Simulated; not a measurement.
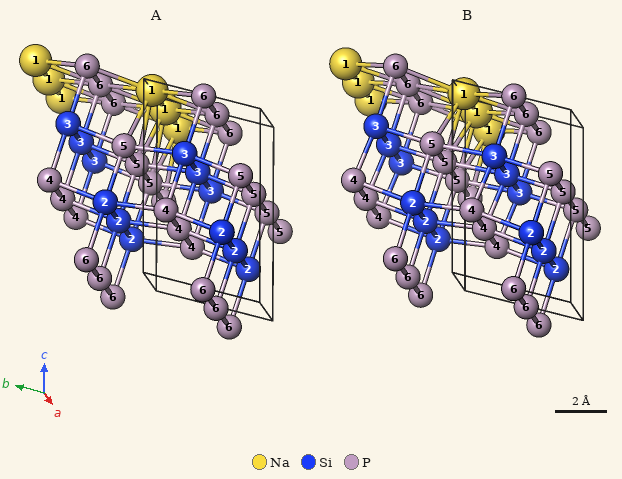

Two geometries of solid NaSi2P3 (built on the SrCu2O3-65 type type), drawn at one scale. One is the start of a relaxation, the other its converged end. A ball-and-stick model of the cell of the calculation, reduced to other axes, repeated 3 × 2 × 1 with one cell outlined, seen from a free direction. Lengths and directions refer to the drawn axes.

Theory: DFT, PBEsol, plane waves, PAW. (plane-wave cutoff 420 eV; k-point mesh 4 × 4 × 8; occupations fermi dirac; smearing width 0.05 eV; no spin polarisation; cell and atoms relaxed; force threshold 0.01 eV/Å; at most 120 steps)

Question: Which one is relaxed?

Answer: Structure A is the relaxed one. Case: shaken. The largest moves relative to the cell, 0.17 Å, are those of Na1 and P4. Na1 goes roughly along [−1 3 1]. By element the largest moves are Na 0.17 Å, P 0.17 Å, Si 0.10 Å. The drawn cell changes as follows: a 2.466 → 2.505 Å (+1.6 %), b 5.030 → 4.952 Å (−1.6 %), c 7.978 → 8.014 Å (+0.4 %), β 89.7° → 90.0°, γ 89.2° → 90.0°; the volume changes by +0.5 %. Among the contacts that change: Na1–P5 2.857 → 3.030 Å, Na1–P6 2.937 → 2.775 Å, Si2–P4 2.649 → 2.494 Å, Na1–P6 (another image) 2.637 → 2.774 Å. Bond angles that change, for instance: P4–Si3–P5 92.3° → 83.0°, P5–Si3–P5 173.5° → 166.1°, P4–Si3–P6 173.3° → 180.0°. The space group (tolerance 0.01 Å) goes from P1 (No. 1) to Cmmm (No. 65). The energy falls by 24.9 meV per atom in 6 accepted moves (7 points after the start). Largest force component: 0.77 eV/Å at the start, 0.00018 eV/Å at the end. The pressure goes from 1.13 to 0.00 GPa. The SCF was repeated once at an unchanged geometry on a basis and grid sized afresh for the cell, which shifted the energy by less than 0.05 meV per atom at most. Cost: 46 s on 2 threads of Arm Neoverse V2, with other jobs on the host, peak memory 0.42 GiB.
